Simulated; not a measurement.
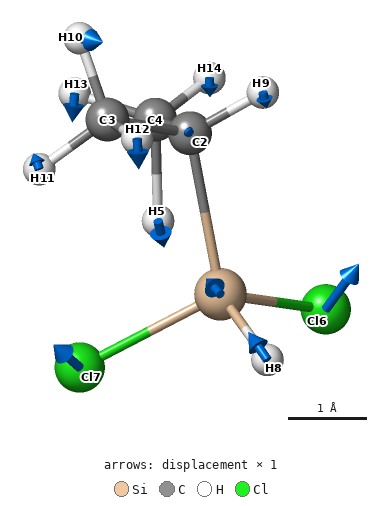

This is a saddle-point search of C$_{3}$H$_{8}$Cl$_{2}$Si (coarse preliminary run). The starting structure is drawn; blue arrows show the displacements, at their true length. The two geometries are superimposed by the best rigid fit.

Style: ball-and-stick. Shown from a free direction.

The reaction that was planned forms Si1–H5 and breaks Si1–C2, C4–H5 (atoms numbered from 1 in input order).

Theory: RKS PBE0-D4/def2-SVP.

### Atoms of which element are displaced furthest, and by how much?

Chlorine: up to 0.82 Å, against 0.46 Å for hydrogen.

### What happened in the run?

The largest move after the best rigid fit is that of a Cl atom, 0.82 Å. Largest moves by element: Cl 0.82 Å, H 0.46 Å, Si 0.40 Å, C 0.10 Å. Among the contacts that change: C–H 1.383 → 1.793 Å, C–Si 2.580 → 2.204 Å, H–Si 1.885 → 1.557 Å, C–C 1.523 → 1.404 Å. New bonds form: H–Si (1.89 → 1.56 Å). Among the angles between lasting bonds that change: Cl–Si–Cl 113.2° → 156.6°, C–Si–H 116.8° → 101.0°, C–Si–Cl 112.2° → 100.1°. The search converged after 29 steps with a largest force component of 0.0012 eV/Å and a curvature of −7.93 eV/Å² along the mode that it followed.

Time and hardware: the run behind this (14 atoms in its input) needed 3.2 min of wall time on one NVIDIA H100 GPU, with 2 threads (processor not recorded). The GPU was shared, so the time is rough. The program was a development build.
